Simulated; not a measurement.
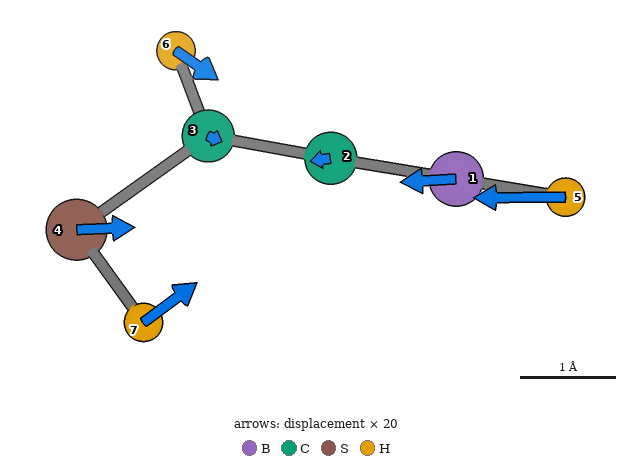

This is a relaxation of C₂H₃BS. The starting structure is drawn; blue arrows show the displacements, 20 times their true length. The two geometries are superimposed by the best rigid fit.

A ball-and-stick model, seen at a tilt.



These are results of RKS PBE0-D4/def2-TZVP, not measurements. Set-up: force threshold 0.005 eV/Å; at most 200 steps.

Q: Atoms of which element are displaced furthest, and by how much?

A: Hydrogen: up to 0.049 Å, against 0.031 Å for sulfur.

Q: What happened in the run?

A: The atom that moves furthest after the best rigid fit is H5 (0.049 Å). Largest moves by element: H 0.049 Å, S 0.031 Å, B 0.030 Å, C 0.011 Å. Some distances before and after: S4–H7 1.366 → 1.345 Å, C3–S4 1.752 → 1.731 Å, B1–H5 1.192 → 1.172 Å, C2–C3 1.341 → 1.322 Å. After 6 geometry steps the energy has fallen by 4.38 kJ/mol. The largest force component goes from 0.69 to 0.0029 eV/Å.

Cost: the PBE0-D4/def2-TZVP run behind this (7 atoms in its input) needed 17 s of wall time on 2 threads of Arm Neoverse V2. Launch command: `dft run in.yaml --threads 2 --pin off --events-out ev --progress --plain --max-ram 4352MiB`. The host was shared with other jobs. The program was a development build.
